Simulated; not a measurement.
# Nudged elastic band, with input and output: SiNH$_{7}$O (part 1 of 2)

- system: SiNH$_{7}$O
- method: RHF/def2-SVP

The run did not end well. One setting was made poor on purpose. It belongs to a series of runs on one base structure; here: band between the two ends.

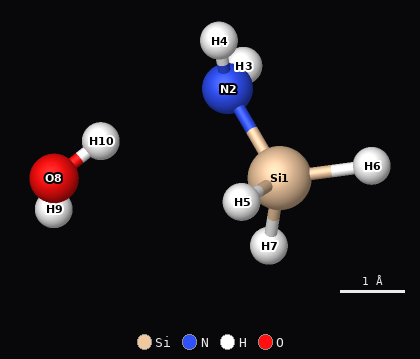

*The starting structure (ball-and-stick view, seen at a tilt; atoms are numbered from 1 in the order of the input).*

Bond lengths as drawn: H–N 1.00 Å, H–O 0.94 to 0.95 Å, H–Si 1.48 to 1.49 Å and N–Si 1.74 Å.

**Input**
```yaml
crystal:
  periodic: [false, false, false]
  atoms:
    - { symbol: Si, position_ang: [-0.197456, 0.44424, 0.094531] }
    - { symbol: "N", position_ang: [-0.034434, 0.048315, 1.784357] }
    - { symbol: H, position_ang: [-0.868188, -0.106476, 2.321484] }
    - { symbol: H, position_ang: [0.62101, 0.57802, 2.330137] }
    - { symbol: H, position_ang: [1.158002, 0.535865, -0.483647] }
    - { symbol: H, position_ang: [-0.898783, 1.729816, -0.159326] }
    - { symbol: H, position_ang: [-0.983179, -0.629621, -0.552298] }
    - { symbol: O, position_ang: [1.503036, -2.570084, 1.173665] }
    - { symbol: H, position_ang: [0.824797, -3.192921, 0.963216] }
    - { symbol: H, position_ang: [1.047894, -1.826454, 1.55088] }
basis:
  gaussian: { orbitals: def2-SVP }
hamiltonian:
  xc: hf
neb:
  order_check: false
  images: 7
  f_tol: 0.05
  max_iterations: 10
  final_atoms:
    - { symbol: Si, position_ang: [0.01918219, -0.48473002, -0.47525939] }
    - { symbol: "N", position_ang: [0.35589883, 0.18824173, 2.63323539] }
    - { symbol: H, position_ang: [-0.42834313, 0.26574034, 3.25724866] }
    - { symbol: H, position_ang: [1.1325066, 0.65596093, 3.06698922] }
    - { symbol: H, position_ang: [1.1025904, 0.51064394, -0.39985319] }
    - { symbol: H, position_ang: [-1.26964591, 0.09744316, -0.0603355] }
    - { symbol: H, position_ang: [-0.11480758, -0.90929049, -1.89702975] }
    - { symbol: O, position_ang: [0.39360858, -1.85020369, 0.39885033] }
    - { symbol: H, position_ang: [0.39328093, -2.67605964, -0.05652616] }
    - { symbol: H, position_ang: [0.58842808, -0.78704625, 2.55567939] }
  initial_path:
    images:
      - { positions_ang: [[-0.197456, 0.44424, 0.094531], [-0.034434, 0.048315, 1.784357], [-0.868188, -0.106476, 2.321484], [0.62101, 0.57802, 2.330137], [1.158002, 0.535865, -0.483647], [-0.898783, 1.729816, -0.159326], [-0.983179, -0.629621, -0.552298], [1.503036, -2.570084, 1.173665], [0.824797, -3.192921, 0.963216], [1.047894, -1.826454, 1.55088]] }
      - { positions_ang: [[-0.15109114, 0.33817467, 0.07448598], [-0.02328541, 0.0283653, 1.88417462], [-0.86610274, -0.15995747, 2.42007209], [0.68850521, 0.49158899, 2.42536905], [1.20843791, 0.41178937, -0.48412464], [-0.8519113, 1.60199477, -0.22860323], [-0.91186734, -0.76310525, -0.53749413], [1.38640428, -2.31696649, 1.02792975], [0.73711049, -2.99235931, 0.84545645], [0.95649905, -1.62882459, 1.59573306]] }
      - { positions_ang: [[-0.10472628, 0.23210934, 0.05444097], [-0.01213683, 0.00841561, 1.98399224], [-0.86401749, -0.21343893, 2.51866018], [0.75600043, 0.40515798, 2.5206011], [1.25887382, 0.28771373, -0.48460227], [-0.80503959, 1.47417353, -0.29788047], [-0.84055568, -0.8965895, -0.52269026], [1.26977255, -2.06384897, 0.8821945], [0.64942399, -2.79179761, 0.72769689], [0.8651041, -1.43119517, 1.64058613]] }
      - { positions_ang: [[-0.05836143, 0.12604401, 0.03439595], [-0.00098824, -0.01153409, 2.08380986], [-0.86193223, -0.2669204, 2.61724827], [0.82349564, 0.31872697, 2.61583315], [1.30930972, 0.1636381, -0.48507991], [-0.75816789, 1.3463523, -0.3671577], [-0.76924402, -1.03007375, -0.50788639], [1.15314083, -1.81073146, 0.73645925], [0.56173748, -2.59123592, 0.60993734], [0.77370915, -1.23356576, 1.68543919]] }
      - { positions_ang: [[-0.01199657, 0.01997868, 0.01435094], [0.01016034, -0.03148378, 2.18362747], [-0.85984698, -0.32040186, 2.71583636], [0.89099085, 0.23229596, 2.71106519], [1.35974563, 0.03956246, -0.48555754], [-0.71129619, 1.21853106, -0.43643494], [-0.69793237, -1.163558, -0.49308252], [1.0365091, -1.55761395, 0.590724], [0.47405097, -2.39067423, 0.49217778], [0.68231419, -1.03593635, 1.73029226]] }
      - { positions_ang: [[-0.00420188, -0.1061985, -0.10805164], [0.09659496, 0.0234476, 2.29602945], [-0.75197101, -0.17386631, 2.85118943], [0.95136979, 0.3382122, 2.8000462], [1.29545682, 0.15733283, -0.46413146], [-0.85088362, 0.93825909, -0.34241008], [-0.55215117, -1.09999112, -0.84406932], [0.87578397, -1.63076138, 0.54275558], [0.45385846, -2.46202058, 0.3550018], [0.65884267, -0.97371382, 1.93663904]] }
      - { positions_ang: [[0.00359281, -0.23237567, -0.23045422], [0.18302959, 0.07837897, 2.40843143], [-0.64409505, -0.02733076, 2.98654251], [1.01174873, 0.44412844, 2.88902721], [1.23116802, 0.2751032, -0.44270537], [-0.99047105, 0.65798711, -0.24838522], [-0.40636997, -1.03642425, -1.19505613], [0.71505884, -1.70390882, 0.49478717], [0.43366595, -2.53336693, 0.21782581], [0.63537114, -0.9114913, 2.14298582]] }
      - { positions_ang: [[0.0113875, -0.35855285, -0.3528568], [0.26946421, 0.13331035, 2.52083341], [-0.53621909, 0.11920479, 3.12189558], [1.07212767, 0.55004469, 2.97800821], [1.16687921, 0.39287357, -0.42127928], [-1.13005848, 0.37771513, -0.15436036], [-0.26058878, -0.97285737, -1.54604294], [0.55433371, -1.77705625, 0.44681875], [0.41347344, -2.60471328, 0.08064983], [0.61189961, -0.84926877, 2.3493326]] }
      - { positions_ang: [[0.01918219, -0.48473002, -0.47525939], [0.35589883, 0.18824173, 2.63323539], [-0.42834313, 0.26574034, 3.25724866], [1.1325066, 0.65596093, 3.06698922], [1.1025904, 0.51064394, -0.39985319], [-1.26964591, 0.09744316, -0.0603355], [-0.11480758, -0.90929049, -1.89702975], [0.39360858, -1.85020369, 0.39885033], [0.39328093, -2.67605964, -0.05652616], [0.58842808, -0.78704625, 2.55567939]] }
```

Hardware: 1 thread of Arm Neoverse V2, 24 GiB of memory available, shared host.

Launched with:
```bash
dft run input.yaml --threads 1 --pin off --max-ram 2048MiB --backend cpu --events-out ev --progress --plain --runs-dir out
```

**Output**
```
Engine: dft, aarch64-unknown-linux-gnu
Functional definition: HF
  exchange = exact_x
  correlation = 0
854 factors; integrals over basis functions are off by at most 4.3e-4 eV
mean field evaluation 1: about -11483.7638 eV, gradient 4.0e1 eV
mean field evaluation 2: about -11483.7995 eV, gradient 4.0e1 eV
mean field evaluation 4: about -11487.0750 eV, gradient 2.6e0 eV
mean field evaluation 8: about -11487.1035 eV, gradient 7.4e-2 eV
mean field -11487.10357889 eV, -422.1432702858 hartree, gradient 1.5e-5 eV, S^2 0.000000; 0 other end points of the search recorded, 0 dependent functions left out
the calculation of the forces begins
reference -11487.10357889 eV, -422.1432702858 hartree; 18, 18 occupied and 63, 63 virtual orbitals, 854 factors
854 factors; integrals over basis functions are off by at most 1.5e-3 eV
mean field evaluation 16: about -11487.4224 eV, gradient 2.9e0 eV
mean field -11487.45269927 eV, -422.1561002231 hartree, gradient 2.5e-5 eV, S^2 0.000000; 0 other end points of the search recorded, 0 dependent functions left out
[... from here on the field's lines of each further geometry are left out, up to the last ...]
NEB iter   1: max|band force component| = 3.807e0 eV/Å  barrier→ = 3.9325 eV  barrier← = 4.2816 eV  Δτ_max = 0.2000 Å  (291 SCF iters)
NEB iter   2: max|band force component| = 2.171e0 eV/Å  barrier→ = 2.2670 eV  barrier← = 2.6161 eV  Δτ_max = 0.2000 Å  (209 SCF iters)
NEB iter   3: max|band force component| = 1.978e0 eV/Å  barrier→ = 1.9111 eV  barrier← = 2.2603 eV  Δτ_max = 0.1969 Å  (209 SCF iters)
NEB iter   4: max|band force component| = 1.475e0 eV/Å  barrier→ = 1.6501 eV  barrier← = 1.9992 eV  Δτ_max = 0.1648 Å  (210 SCF iters)
NEB iter   5: max|band force component| = 1.043e0 eV/Å  barrier→ = 1.4105 eV  barrier← = 1.7596 eV  Δτ_max = 0.0911 Å  (210 SCF iters)
NEB iter   6: max|band force component| = 1.001e0 eV/Å  barrier→ = 1.2393 eV  barrier← = 1.5884 eV  CI = image 4  Δτ_max = 0.2000 Å  (208 SCF iters)
NEB iter   7: max|band force component| = 8.153e-1 eV/Å  barrier→ = 1.6506 eV  barrier← = 1.9998 eV  CI = image 4  Δτ_max = 0.1306 Å  (211 SCF iters)
NEB iter   8: max|band force component| = 4.620e-1 eV/Å  barrier→ = 1.6738 eV  barrier← = 2.0229 eV  CI = image 4  Δτ_max = 0.0570 Å  (216 SCF iters)
NEB iter   9: max|band force component| = 2.708e-1 eV/Å  barrier→ = 1.6656 eV  barrier← = 2.0147 eV  CI = image 4  Δτ_max = 0.0560 Å  (213 SCF iters)
the calculation of the forces begins
reference -11486.93604525 eV, -422.1371135382 hartree; 18, 18 occupied and 63, 63 virtual orbitals, 854 factors
these checks for a lower state are left out or cut short: starts, cluster_reference, orbital_swaps, neighbouring_geometries, increment
855 factors; integrals over basis functions are off by at most 1.4e-3 eV
mean field -11487.38845773 eV, -422.1537393902 hartree, gradient 2.7e-5 eV, S^2 0.000000; 0 other end points of the search recorded, 0 dependent functions left out
the calculation of the forces begins
reference -11487.38845773 eV, -422.1537393902 hartree; 18, 18 occupied and 63, 63 virtual orbitals, 855 factors
NEB iter  10: max|band force component| = 1.496e-1 eV/Å  barrier→ = 1.6596 eV  barrier← = 2.0087 eV  CI = image 4  Δτ_max = 0.0513 Å  (207 SCF iters)
```

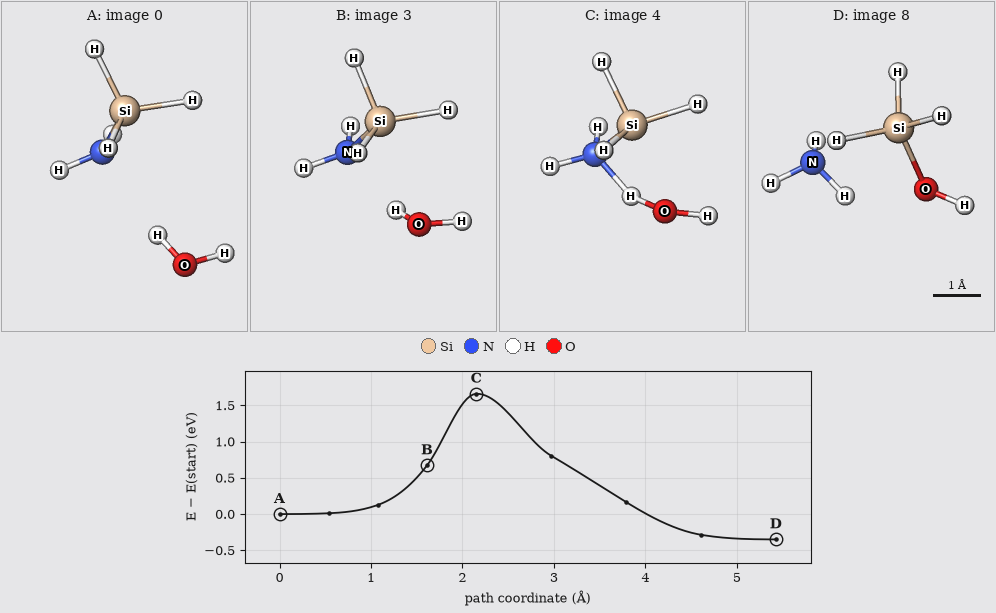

*Images of the last band (counted from 0; ball-and-stick, seen at a tilt) above the energy along the path; the line is a cubic interpolation that uses the forces.*

The highest image is number 4, 1.660 eV above the start and 2.009 eV above the end (the climbing image); the end lies 0.349 eV below the start. The path is 5.43 Å long. The band had not converged after 10 iterations.

The run behind this (10 atoms in its input) lasted 58 s of wall time on one thread of Arm Neoverse V2. The machine was shared, and the program was a development build.
